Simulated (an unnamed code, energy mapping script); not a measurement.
**Spin model of LiTiO2 in the alpha-NaFeO2 structure from collinear orders**

Aim: the exchange couplings of LiTiO2 in the alpha-NaFeO2 structure from the energies of a few collinear orders, and the ordering temperature that they give.

Main program and level: unnamed code; PBE with U = 3 eV on Ti d, ortho-atomic projectors; plane waves, U on orthogonalised atomic orbitals unless named otherwise, collinear spin, no spin–orbit coupling.

## 1. The structure

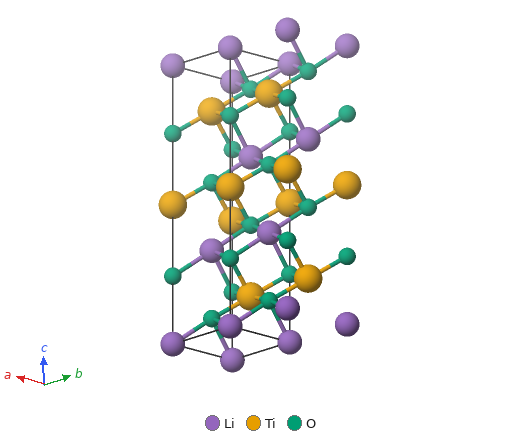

Start, viewed from a free direction; lithium purple, titanium orange, oxygen teal. 1×2×1 cells are drawn. This picture shows the conventional cell, with its axes. Bonds to atoms that aren't drawn are left out. Some periodic images of atoms are drawn too.

This cell was built for the study (alpha-NaFeO2 prototype, lattice guessed from radii), not taken from an experiment; the compound need not form in this structure.

The cell was relaxed beforehand in the unnamed code under PBE with U = 3 eV on Ti d, ortho-atomic projectors, D3(BJ) dispersion, from parallel moments.

A Hubbard U penalises fractional filling of the shell. It raises the cost of virtual hops to the neighbours, so couplings that rest on such hops usually weaken.

## 2. A first run with parallel moments

One run in the crystal's own cell, under PBE with U = 2.7 eV on Ti d, ortho-atomic projectors, shows which elements keep a moment. Transition or f elements with 0.3 μB or more enter the spin model; moments induced on other atoms do not.

File input.yaml:

```yaml
crystal:
  lattice:
    - [1.510010433, 0.87180493, 4.793605412]
    - [-1.510010433, 0.87180493, 4.793605412]
    - [0.0, -1.743609861, 4.793605412]
  atoms:
    - { symbol: Li, position: [0.0, 0.0, 0.0] }
    - { symbol: Ti, position: [0.5, 0.5, 0.5], spin: 1.0 }
    - { symbol: O, position: [0.243969388, 0.243969388, 0.243969388] }
    - { symbol: O, position: [0.756030612, 0.756030612, 0.756030612] }
magnetization:
  spin_polarized: true
kpoints:
  mp_grid: { grid: [10, 10, 10] }
hamiltonian:
  xc: pbe
  hubbard:
    sites: [{ species: Ti, l: d, u_eff: 2.7 }]
    projectors: ortho-atomic
scf:
  occupations: { method: fermi_dirac, width: 0.05 }
output:
  eigenvalues: true
```

The run is started by

```bash
> dft run input.yaml --threads 4 --pin off --max-ram 8192MiB --backend cpu --events-out ev --progress --plain --runs-dir out
```

Numbers of over 12 decimals in the logs are rounded to 6 here.

Output:

```text
basis.fft_grid_basis auto: the FFT boxes are laid along the combinations [[1, 0, -1], [0, 1, -1], [0, 0, 1]] of the cell's own vectors, 3.020, 3.020 and 5.101 Å long. The dense box has 24×24×36 points. Along the cell's own vectors, as sized, it would have 36×36×36, 2.25 times as many. Of the 12 symmetry operations that the crystal satisfies within crystal.symmetry.tolerance (time reversal apart; of a slab, those that [...]
Engine: dft, aarch64-unknown-linux-gnu
Pseudopotentials: kind: paw
Pseudopotential: Li, paw, valence charge 3, recommended cutoff 420 eV (normal), Li.paw
Pseudopotential: Ti, paw, valence charge 12, recommended cutoff 420 eV (normal), Ti.paw
Pseudopotential: O, paw, valence charge 6, recommended cutoff 420 eV (normal), O.paw
Functional definition: PBE
  parameter kappa = 0.804
  parameter beta = 0.066725
  exchange = pbe_x(kappa = kappa, mu = beta*pi^2/3)
  correlation = pbe_c(beta = beta)
Crystal: 4 atoms, lattice volume = 37.863 Å³
Basis set: ecut = 420 eV, 719 PW (Γ), FFT grids on a1−a3, a2−a3, a3
Bands: 18, of which v1, the nominal top of the filled ones, is band 14 counted from 1 (13 counted from 0)
Symmetry: 12 space group operations
Space group: R-3m (ITA 166), of the structure as read, at distance tolerance 3.4e-5 Å
Magnetic group: BNS 166.97 (UNI 1327), of the structure as read, at distance tolerance 3.4e-5 Å
k-points: 116 of 1000
Non-local potential: Li, projectors of the file, l = 0: 3, l = 1: 2, l = 2: 1
Non-local potential: Ti, projectors of the file, l = 0: 3, l = 1: 2, l = 2: 3, l = 3: 1
Non-local potential: O, projectors of the file, l = 0: 2, l = 1: 2, l = 2: 1
PAW form: soft (Blöchl's): semilocal exchange-correlation on the pseudo side does not see the compensation charge
PAW one-centre angular grid: Li, 110 points (default); XC on 64 Gauss nodes
PAW one-centre angular grid: Ti, 590 points (default); XC on 64 Gauss nodes
PAW one-centre angular grid: O, 110 points (default); XC on 64 Gauss nodes
Initial density: superposition of atomic densities (chi_scale 0.1, normalization cell, long waves kept (reshape's long-wave potential 0.05 eV rms))
Starting moments: Σ|m| = 1 μB on 1 of 4 sites
Initial wavefunctions: pseudopotential atomic-orbital guess
Functional: x = pbe(κ = 0.804, μ = 0.219515), c = pbe(β = 0.066725)
SCF iter   1: F=—  HF=-3842.216917 eV  |F-HF|=—  |Δ(HF+E_count)|=         —  Δρ=3.38e-2 (↑2.96e-2 ↓3.38e-2)  dr2=1.41e0  dr2_m=4.14e-2  M=1.000 μB ∫|m|=1.121 μB  β_m=1.00  ethr=3.10e-3  ⟨swp⟩=4.9  Hψ=16892  notcnv=0
preconditioner: auto → Kerker (q_TF=auto, 2.579 Å⁻¹)  [metal: Δε(μ)=0.026 eV  Ē_g=10.042 eV  σ=0.050 eV  W_gap=0.13  n_scr=14 (ndim 8)  ℏωp=24.9 eV  f_vac=0.000  D(μ)=1.39/eV (n_scr^D=14)]
[...]
SCF 1 converged in 17 iterations: F = -3842.314995 eV  dr2 = 3.61e-10
[...]
Symmetry: 4 space group operations
k-points: 282 of 1000
[...]
Starting moments: Σ|m| = 1 μB on 1 of 4 sites; this step starts from the density that it was given
[...]
SCF 2 converged in 8 iterations: F = -3842.472706 eV  dr2 = 5.03e-9
[...]
spin=Collinear: Kerker preconditioning applied to the charge; magnetization (m = ρ↑ − ρ↓) channel mixes plain (no charge-response kernel on spin).
[...]
SCF 3 converged in 8 iterations: F = -3842.439985 eV  dr2 = 4.55e-10
[...]
SCF 4 converged in 2 iterations: F = -3842.472706 eV  dr2 = 9.50e-10
Symmetry: 2 space group operations
k-points: 504 of 1000
[...]
an SCF along what the orbitals of the run's state read of its open shells (or to have them read: on a GPU, or by another smearing), with 10 of the crystal's symmetry operations given up (504 k-points in place of 116), reached no lower state that the run goes on to. This is no proof of a minimum
SCF converged after 2 iterations
Stability not told: the lowest value that the SCF's own minimisation read on its close, 1.1e-1 (residual 1.4e-3), is positive but too near zero to vouch for directions that it does not look along: no lower mode is shown, and none is ruled out
Magnetization: 1.0000 μB (14.0000 up, 13.0000 down)
Absolute magnetization: 1.0238 μB (∫|ρ↑−ρ↓|, with the PAW one-centre terms)
Spin contamination: 0.0039 ħ² per cell (⟨S²⟩ above its minimum at these occupations)
Per-site moments (μB) at R_I (Å): [(-0.000401017, 0.893491), (0.695207, 0.852988), (0.014538, 0.852988), (0.014538, 0.852988)]
Free energy (F): -3842.472706 eV
Harris-Foulkes:  -3842.472706 eV  (|F-HF|=4.94e-10)
Internal energy: -3842.472702 eV  (E = F + TS)
E sigma→0 (E₀):  -3842.472704 eV
Entropy (-TS):   -0.000004 eV (-0.001 meV/atom)
Fermi energy:    11.463979 eV
--- Per-component energies (eV) ---
  E_band       = -253.419963
  E_kinetic    = 648.269154
  E_local      = -1731.433286  (includes V_loc(G=0)·N_el)
  E_nonlocal   = 69.818558
  E_hartree    = 670.605707
  E_xc         = -258.367248
  E_vxc        = -327.528733  (∫ρ·V_xc dr)
  E_hubbard    = 1.731145  (on-site DFT+U / exact-exchange correction)
  E_vhub       = 0.185113  (the Hubbard potential's part of the band-sum identity)
  E_paw        = -1384.443015  (= ΣΔE_a)
  E_vpaw       = -253.947901  (= ΣTr[D̂ρ^β])
  E_aug_tail   = 0.004894  (compensation charges beyond the density's cutoff)
  E_ewald      = -1858.658612
  E_smearing   = -0.000004  (= −TS)
  E_closure    = 0.000000  (closes the sum)
  Σ components = -3842.472706   (vs F -3842.472706, Δ=0.00e0)
--- Band table (eV; the first three rows and the last of 564) ---
  k-point 0 ↑: bands = [... 10 lower, 7.8097, 7.8513, 7.8816, 9.9543, 11.9387, 12.7684, 14.6117, 14.8446]
  k-point 1 ↑: bands = [... 10 lower, 7.3758, 7.6161, 7.9298, 10.1028, 11.9826, 12.8143, 14.5779, 14.8541]
  k-point 2 ↑: bands = [... 10 lower, 6.3457, 7.2433, 7.8103, 10.3136, 12.0956, 12.9352, 14.3528, 14.8517]
  k-point 281 ↓: bands = [... 10 lower, 6.2826, 7.7607, 7.7618, 12.6502, 13.1710, 13.8406, 15.2092, 15.2385]
Occupation matrices written to <dir>
```

The job ended after 97 s (4 threads of Arm Neoverse V2, shared host; peak memory 1.8 GiB).

Spin moment in the sphere by atom:

```
atom  spin moment in the sphere (μB)
 Li1                           0.000
 Ti2                           0.695
  O3                           0.015
  O4                           0.015
```

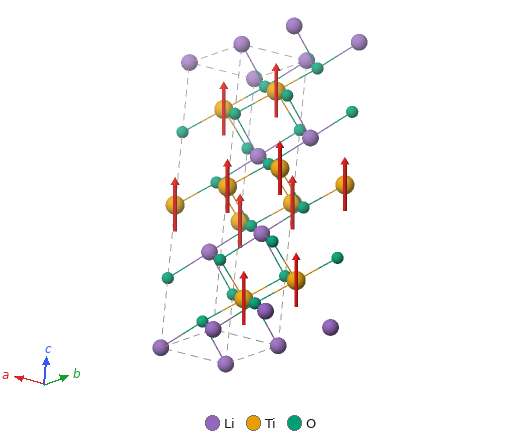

Spin moment in the sphere as arrows, the longest 0.695 μB. Up and down stand for the sign. Arrows give size and sign along the axis of quantisation, drawn up and down the page. Bonds to atoms that aren't drawn are left out. 1×2×1 conventional cells are drawn. Some periodic images of atoms are drawn too.

The run ends ferromagnetic; Ti carries the moments.

## 3. One set of occupation matrices for all orders

A corrected shell can settle in several orbital fillings. One parallel run, with an occupation width a fifth wider than the orders use, therefore is to supply the occupation matrices. All orders start from them.

input.yaml, as its differences from that of step 2:

```diff
@@ -17,6 +17,6 @@
   hubbard:
-    sites: [{ species: Ti, l: d, u_eff: 2.7 }]
+    sites: [{ species: Ti, l: d, u_eff: 3.0 }]
     projectors: ortho-atomic
 scf:
-  occupations: { method: fermi_dirac, width: 0.05 }
+  occupations: { method: fermi_dirac, width: 0.06 }
 output:
```

Output:

```text
[...]
Crystal: 4 atoms, lattice volume = 37.863 Å³
Basis set: ecut = 420 eV, 719 PW (Γ), FFT grids on a1−a3, a2−a3, a3
Bands: 18, of which v1, the nominal top of the filled ones, is band 14 counted from 1 (13 counted from 0)
Symmetry: 12 space group operations
[...]
k-points: 116 of 1000
[...]
Starting moments: Σ|m| = 1 μB on 1 of 4 sites
[...]
SCF iter   1: F=—  HF=-3841.933518 eV  |F-HF|=—  |Δ(HF+E_count)|=         —  Δρ=3.30e-2 (↑2.89e-2 ↓3.30e-2)  dr2=1.30e0  dr2_m=4.18e-2  M=1.000 μB ∫|m|=1.130 μB  β_m=1.00  ethr=3.10e-3  ⟨swp⟩=4.8  Hψ=16861  notcnv=0
[...]
SCF iter  16: F=-3842.076636 eV  HF=-3842.076636 eV  |F-HF|=2.32e-9  |Δ(HF+E_count)|=   1.04e-7  Δρ=2.68e-6 (↑2.68e-6 ↓8.96e-7)  dr2=2.90e-9  dr2_m=6.42e-10  M=1.000 μB ∫|m|=1.081 μB  ethr=2.10e-10  ⟨swp⟩=1.0  Hψ=11974  notcnv=0
SCF 1 converged in 16 iterations: F = -3842.076636 eV  dr2 = 2.90e-9
[...]
Symmetry: 4 space group operations
k-points: 282 of 1000
[...]
SCF 2 converged in 8 iterations: F = -3842.282739 eV  dr2 = 3.73e-9
[...]
SCF 3 converged in 7 iterations: F = -3842.257037 eV  dr2 = 4.91e-9
[...]
SCF 4 converged in 2 iterations: F = -3842.282739 eV  dr2 = 4.87e-10
Symmetry: 2 space group operations
k-points: 504 of 1000
[...]
SCF converged after 2 iterations
[...]
Magnetization: 1.0000 μB (14.0000 up, 13.0000 down)
Absolute magnetization: 1.0241 μB (∫|ρ↑−ρ↓|, with the PAW one-centre terms)
[...]
Per-site moments (μB) at R_I (Å): [(-0.00044347, 0.893491), (0.699768, 0.852988), (0.013819, 0.852988), (0.013819, 0.852988)]
Free energy (F): -3842.282739 eV
[...]
Internal energy: -3842.282734 eV  (E = F + TS)
E sigma→0 (E₀):  -3842.282737 eV
Entropy (-TS):   -0.000004 eV (-0.001 meV/atom)
Fermi energy:    11.439678 eV
[...]
--- Band table (eV; the first three rows and the last of 564) ---
  k-point 0 ↑: bands = [... 10 lower, 7.8289, 7.8715, 7.9034, 9.7902, 12.0342, 12.8523, 14.6211, 14.8886]
  k-point 1 ↑: bands = [... 10 lower, 7.3962, 7.6265, 7.9521, 9.9467, 12.0749, 12.8995, 14.6187, 14.8979]
  k-point 2 ↑: bands = [... 10 lower, 6.3683, 7.2441, 7.8326, 10.1672, 12.1783, 13.0219, 14.3954, 14.8971]
  k-point 281 ↓: bands = [... 10 lower, 6.3001, 7.7793, 7.7812, 12.7332, 13.2423, 13.9515, 15.2603, 15.2870]
Occupation matrices written to <dir>
```

It took 95 s on 4 threads; peak memory 1.8 GiB; 6.2 min of CPU time.

Numbers from this step:

| Item | Value |
| --- | --- |
| final state | ferromagnetic |
| electrons in the corrected shells | 2.413 e |
| largest moment | 0.7 μB |

## 4. Parallel start in cell A (8 atoms)

Each cell gets its own parallel run on the same mesh, so that most of the mesh error cancels in the differences.

File input.yaml:

```yaml
crystal:
  lattice:
    - [1.510010433, -2.615414791, 0.0]
    - [1.510010433, 0.87180493, 4.793605412]
    - [-4.530031299, -2.615414791, 0.0]
  atoms:
    - { symbol: Li, position: [0.5, 0.0, 0.5] }
    - { symbol: Li, position: [0.0, 0.0, 0.0] }
    - { symbol: Ti, position: [0.5, 0.5, 0.0], spin: 1.0 }
    - { symbol: Ti, position: [0.0, 0.5, 0.5], spin: 1.0 }
    - { symbol: O, position: [0.5, 0.731908164, 0.743969388] }
    - { symbol: O, position: [0.0, 0.731908164, 0.243969388] }
    - { symbol: O, position: [0.5, 0.268091836, 0.256030612] }
    - { symbol: O, position: [0.0, 0.268091836, 0.756030612] }
magnetization:
  spin_polarized: true
kpoints:
  mp_grid: { grid: [9, 6, 5] }
hamiltonian:
  xc: pbe
  hubbard:
    sites:
      - { species: Ti, l: d, u_eff: 3.0 }
      - { site: 2, l: d, u_eff: 3.0, starting_ns: [{ spin: up, occupation_matrix: ti2_major }, { spin: down, occupation_matrix: ti2_minor }] }
      - { site: 3, l: d, u_eff: 3.0, starting_ns: [{ spin: up, occupation_matrix: ti2_major }, { spin: down, occupation_matrix: ti2_minor }] }
    projectors: ortho-atomic
    occupation_matrices:
      ti2_major:
        matrix:
          - [0.247, 0.157, -0.09, -0.104, 0.18]
          - [0.157, 0.417, -0.119, -0.149, 0.209]
          - [-0.09, -0.119, 0.28, 0.037, -0.149]
          - [-0.104, -0.149, 0.037, 0.263, -0.185]
          - [0.18, 0.209, -0.149, -0.185, 0.477]
      ti2_minor:
        matrix:
          - [0.096, 0.0, 0.0, 0.004, -0.007]
          - [0.0, 0.167, 0.005, 0.004, -0.061]
          - [0.0, 0.005, 0.173, -0.057, 0.004]
          - [0.004, 0.004, -0.057, 0.147, 0.001]
          - [-0.007, -0.061, 0.004, 0.001, 0.146]
scf:
  occupations: { method: fermi_dirac, width: 0.05 }
output:
  eigenvalues: true
  write_density: true
  write_potential: true
  elf: true
  volumetric_format: npy
```

Output:

```text
Warning: crystal.symmetry: narrowed to the stabiliser of the occupation matrices — unitary ops 8 → 4; lowered by the specified shells (site 2, l: d), (site 3, l: d); largest admitted image defect 2.2e-16, smallest excluded 3.2e-1 — at a splitting's scale: the group the occupation matrices' own texture admits
[...]
Crystal: 8 atoms, lattice volume = 75.726 Å³
Basis set: ecut = 420 eV, 1465 PW (Γ)
Bands: 36, of which v1, the nominal top of the filled ones, is band 27 counted from 1 (26 counted from 0)
Symmetry: 4 space group operations
k-points: 136 of 270
[...]
Starting moments: Σ|m| = 2 μB on 2 of 8 sites
[...]
SCF iter   1: F=—  HF=-7684.565564 eV  |F-HF|=—  |Δ(HF+E_count)|=         —  Δρ=5.09e-2 (↑5.09e-2 ↓3.45e-2)  dr2=3.30e0  dr2_m=3.85e-1  M=2.000 μB ∫|m|=2.068 μB  β_m=1.00  ethr=3.10e-3  ⟨swp⟩=6.4  Hψ=39150  notcnv=0
[...]
spin=Collinear: Resta preconditioning applied to the charge; magnetization (m = ρ↑ − ρ↓) channel mixes plain (no charge-response kernel on spin).
SCF iter   2: F=—  HF=-7684.500960 eV  |F-HF|=—  |Δ(HF+E_count)|=   6.46e-2  Δρ=2.66e-2 (↑2.66e-2 ↓2.07e-2)  dr2=1.24e0  dr2_m=2.10e-2  M=2.000 μB ∫|m|=2.065 μB  β_m=1.00  ethr=3.10e-3  ⟨swp⟩=2.1  Hψ=17319  notcnv=0  defer=694
[...]
SCF iter  15: F=-7684.565261 eV  HF=-7684.565261 eV  |F-HF|=1.67e-9  |Δ(HF+E_count)|=   1.16e-6  Δρ=1.60e-6 (↑1.60e-6 ↓9.11e-7)  dr2=4.37e-9  dr2_m=4.01e-10  M=2.000 μB ∫|m|=2.052 μB  ethr=1.20e-10  ⟨swp⟩=4.0  Hψ=32649  notcnv=0
SCF 1 converged in 15 iterations: F = -7684.565261 eV  dr2 = 4.37e-9
[...]
SCF converged after 15 iterations
Magnetization: 2.0000 μB (28.0000 up, 26.0000 down)
Absolute magnetization: 2.0486 μB (∫|ρ↑−ρ↓|, with the PAW one-centre terms)
[...]
Per-site moments (μB) at R_I (Å): [(-0.000443729, 0.893491), (-0.000443729, 0.893491), (0.699768, 0.852988), (0.699768, 0.852988), (0.013817, 0.852988), (0.013817, 0.852988), (0.013817, 0.852988), (0.013817, 0.852988)]
Free energy (F): -7684.565261 eV
[...]
Internal energy: -7684.565260 eV  (E = F + TS)
E sigma→0 (E₀):  -7684.565260 eV
Entropy (-TS):   -0.000001 eV (-0.000 meV/atom)
Fermi energy:    11.442238 eV
[...]
--- Specified on-site occupations, and those of the state reported ---
  electrons in the specified blocks: 4.8260 specified, 4.8269 found
  site 2 (l=d) ↑: largest change of an orbital's occupation 0.0012; electrons 1.6840 specified, 1.6842 found; spectral distance 0.0012
[...]
site 3 (l=d) ↓: largest change of an orbital's occupation 0.0009; electrons 0.7290 specified, 0.7292 found; spectral distance 0.0010
[...]
--- Band table (eV; the first three rows and the last of 272) ---
  k-point 0 ↑: bands = [... 23 lower, 7.8289, 7.8715, 7.9034, 9.7902, 9.8550, 12.0342, 12.3909, 12.8523, ... 5 higher]
  k-point 1 ↑: bands = [... 23 lower, 7.3431, 7.6565, 7.9505, 9.9497, 9.9862, 12.0717, 12.3563, 12.8808, ... 5 higher]
  k-point 2 ↑: bands = [... 23 lower, 7.3039, 7.5737, 7.8929, 10.1560, 10.1634, 12.1489, 12.2651, 12.9488, ... 5 higher]
  k-point 135 ↓: bands = [... 23 lower, 6.6854, 6.7774, 7.1486, 12.7422, 12.8839, 13.7037, 13.7917, 14.7248, ... 5 higher]
Occupation matrices written to <dir>
```

Elapsed: 18 s, on 4 threads; peak memory 0.89 GiB; 71 s of CPU time.

Spin moment in the sphere by atom:

```
atom  spin moment in the sphere (μB)
 Li1                           0.000
 Li2                           0.000
 Ti3                           0.700
 Ti4                           0.700
  O5                           0.014
  O6                           0.014
  O7                           0.014
  O8                           0.014
```

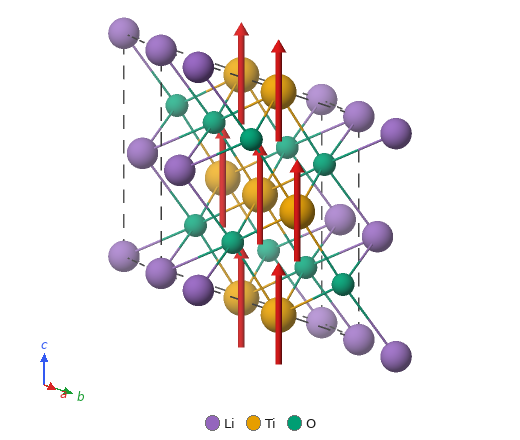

Spin moment in the sphere as arrows, the longest 0.700 μB. Up and down stand for the sign. Arrows give size and sign along the axis of quantisation, drawn up and down the page. 2×1×1 cells are drawn. Some periodic images of atoms are drawn too.

The run ends ferromagnetic.

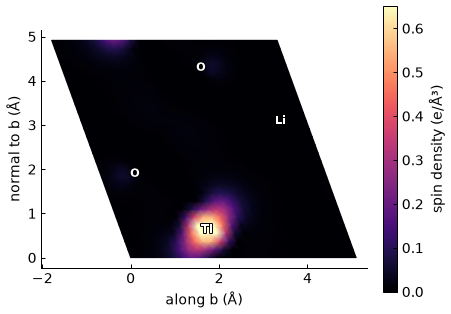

Spin density in the bc plane at fractional x = 0.000, with atoms of Li and Ti and O within 0.2 Å of it. The map starts off the cell's origin, so that atoms lie inside it.

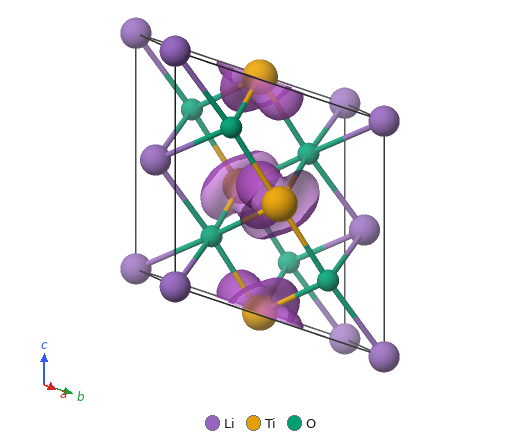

Surface of spin density = 0.078 e/Å³, which holds about 70 % of the integral of its size.

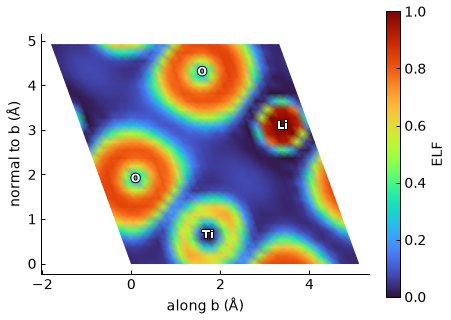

ELF in the bc plane at fractional x = 0.000, with atoms of Li and Ti and O within 0.2 Å of it. It is the smooth field of the valence electrons, not physical close to the nuclei. The map starts off the cell's origin, so that atoms lie inside it.

(Continued in part 2 of 3.)

[Logs and program files are shortened in this print: banners, set-up blocks, solver, clock and traceback lines can be left out without a mark of their own.]

[Logs are printed without paths, hosts, clocks, repeated set-up lines and the standing remarks that a program may print on its own settings, such as how far it seeks lower states.]

[Hosts, paths, dates, database ids (printed as entryN), source tags and the programs' standing remarks are cut or masked in the printed files.]

[Where a cell is said to come from a database of computed structures, the database is the Materials Project.]
